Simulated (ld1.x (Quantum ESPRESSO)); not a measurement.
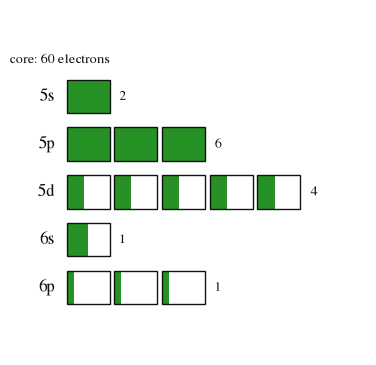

Fig. 1: The valence shells of the reference configuration: a box for each of the 2l + 1 orbitals, shaded by the share of the shell that is filled, with the electron count at the right.

## W: pseudopotential generation

- system: tungsten (W, Z = 74), core [Kr] 4d10 4f14, reference valence 5s2 5p6 5d4 6s1 6p1, valence charge 14.
- method: RRKJ potential, PBE, non-relativistic, made with ld1.x (Quantum ESPRESSO) 7.5

### Input file
```
 &input
   title='W', zed=74., rel=0, dft='PBE', iswitch=3,
   config='[Xe] 4f14 5d4 6s1 6p1',
   nld=3, rlderiv=2.55, eminld=-7.0, emaxld=5.0, deld=0.02
 /
 &inputp
   pseudotype=2, tm=.false., lloc=-1, rcloc=1.80,
   nlcc=.true., rcore=0.65,
   file_pseudopw='W.UPF', file_wfcaegen='ae.wfc', file_wfcncgen='nc.wfc', file_beta='beta', file_chi='chi'
 /
3
5S  1  0   2.00   0.00  1.90  1.90  0.0
5P  2  1   6.00   0.00  1.15  1.15  0.0
5D  3  2   4.00   0.00  2.35  2.35  0.0
 &test
   configts(1)='5s2 5p6 5d4 6s1 6p1'
 /
```

Hardware: 1 CPU thread, shared host.

Run as:
```bash
ld1.x < W.in > W.out
```

### The program's output
```
     Program LD1 v.7.5
     --------------------------- All-electron run ----------------------------

     W

     atomic number is 74.00
     dft =PBE   lsd =0 sic =0 latt =0  beta=0.20 tr2=1.0E-14
     Exchange-correlation= PBE
                           (   1   4   3   4   0   0   0)
     mesh =1273 r(mesh) =  99.08072 a.u. xmin = -7.00 dx = 0.01250
     1 Ry =  13.60569312 eV

     n l     nl                  e(Ry)          e(Ha)          e(eV)
     1 0     1S 1( 2.00)     -4685.6991     -2342.8495    -63752.1836
     2 0     2S 1( 2.00)      -770.2603      -385.1302    -10479.9256
     2 1     2P 1( 6.00)      -738.3167      -369.1583    -10045.3100
     3 0     3S 1( 2.00)      -175.9405       -87.9703     -2393.7927
     3 1     3P 1( 6.00)      -161.1371       -80.5686     -2192.3825
     4 0     4S 1( 2.00)       -35.3171       -17.6586      -480.5137
     4 1     4P 1( 6.00)       -29.1316       -14.5658      -396.3550
     3 2     3D 1(10.00)      -133.5430       -66.7715     -1816.9449
     5 0     5S 1( 2.00)        -4.8747        -2.4374       -66.3243
     5 1     5P 1( 6.00)        -3.0906        -1.5453       -42.0494
     4 2     4D 1(10.00)       -17.8629        -8.9315      -243.0373
     4 3     4F 1(14.00)        -3.1741        -1.5871       -43.1864
     5 2     5D 1( 4.00)        -0.5127        -0.2564        -6.9760
     6 0     6S 1( 1.00)        -0.4070        -0.2035        -5.5376
     6 1     6P 1( 1.00)        -0.1547        -0.0773        -2.1046

     final scf error:  7.0E-15 reached in  31 iterations

     Etot =  -30582.100273 Ry,  -15291.050137 Ha, -416090.671374 eV

     Ekin =   30574.113435 Ry,   15287.056717 Ha,  415982.004900 eV
     Encl =  -72819.955525 Ry,  -36409.977763 Ha, -990765.968107 eV
     Eh   =   12276.911375 Ry,    6138.455687 Ha,  167035.888662 eV
     Exc  =    -613.169557 Ry,    -306.584779 Ha,   -8342.596828 eV

     normalization and overlap integrals

     s(1S/1S) =  1.000000  <r> =   0.0205  <r2> =    0.0006  r(max) =   0.0135
     s(2S/2S) =  1.000000  <r> =   0.0865  <r2> =    0.0088  r(max) =   0.0740
     s(2P/2P) =  1.000000  <r> =   0.0732  <r2> =    0.0065  r(max) =   0.0576
     s(3S/3S) =  1.000000  <r> =   0.2197  <r2> =    0.0550  r(max) =   0.2036
     s(3P/3P) =  1.000000  <r> =   0.2097  <r2> =    0.0508  r(max) =   0.1913
     s(4S/4S) =  1.000000  <r> =   0.4898  <r2> =    0.2705  r(max) =   0.4588
     s(4P/4P) =  1.000000  <r> =   0.4970  <r2> =    0.2806  r(max) =   0.4588
     s(3D/3D) =  1.000000  <r> =   0.1839  <r2> =    0.0395  r(max) =   0.1508
     s(5S/5S) =  1.000000  <r> =   1.1697  <r2> =    1.5369  r(max) =   1.0470
     s(5P/5P) =  1.000000  <r> =   1.2954  <r2> =    1.9021  r(max) =   1.1286
     s(4D/4D) =  1.000000  <r> =   0.5137  <r2> =    0.3054  r(max) =   0.4531
     s(4F/4F) =  1.000000  <r> =   0.5889  <r2> =    0.4318  r(max) =   0.4204
     s(5D/5D) =  1.000000  <r> =   1.9455  <r2> =    4.5606  r(max) =   1.4673
     s(6S/6S) =  1.000000  <r> =   3.4566  <r2> =   13.6153  r(max) =   2.9181
     s(6P/6P) =  1.000000  <r> =   4.6966  <r2> =   25.6389  r(max) =   3.7941

     ------------------------ End of All-electron run ------------------------

     --------------------- Generating NC pseudopotential ---------------------

      Generating local potential from pseudized AE potential:
      Matching radius rcloc =   1.8000

      Local pseudo, rcloc= 1.815 Estimated cut-off energy=     7.61 Ry

      Computing core charge for nlcc:

       r > 0.65 : true rho core
       r < 0.65 : rho core = a sin(br)/r    a= 111.63  b=   3.92

      Integrated core pseudo-charge :  29.57

      Wfc   5S  rcut= 1.908  Estimated cut-off energy=       37.26 Ry
      This function has    0 nodes for 0 < r <    1.908

      Wfc   5P  rcut= 1.157  Estimated cut-off energy=      130.00 Ry
     l=   1 Node at 0.29997231
      This function has    1 nodes for 0 < r <    1.157

 %%%%%%%%%%%%%%%%%%%%%%%%%%%%%%%%%%%%%%%%%%%%%%%%%%%%%%%%%%%%%%%%%%%%%%%%%%%%%%
     Error in routine compute_phi (1):
     phi has nodes before r_c
 %%%%%%%%%%%%%%%%%%%%%%%%%%%%%%%%%%%%%%%%%%%%%%%%%%%%%%%%%%%%%%%%%%%%%%%%%%%%%%

     stopping ...
```

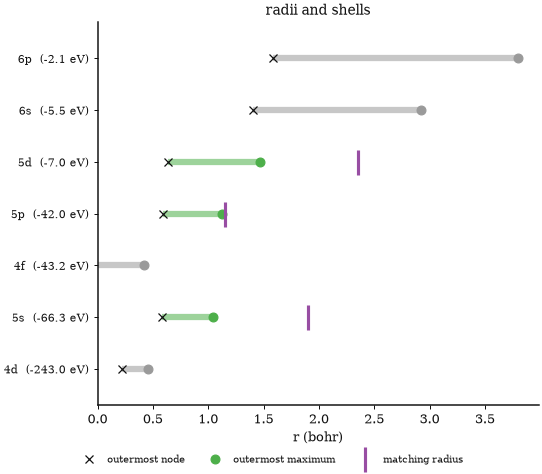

Fig. 2: Outer shells of the all-electron reference atom: each bar runs from the outermost node (or the nucleus) to the outermost maximum of u(r); the tick is the radius chosen for the pseudo-wave. Shells without a tick have no pseudo-wave of their own. Levels, nodes and maxima are from ld1.x, non-relativistic.

- Radii against the shells: 5s: 1.90 bohr, outside the maximum; 5p: 1.15 bohr, outside the maximum; 5d: 2.35 bohr, outside the maximum.

### Outcome

```
quantity                value
 outcome  ended with an error
```

### Diagnosis

The generator stopped with the message “compute_phi: phi has nodes before r_c”. In words: the RRKJ expansion in Bessel functions gave a pseudo-wave with a node inside its radius.

Timing: the calculation behind this lasted 0.1 s of wall time on one thread (processor not recorded).
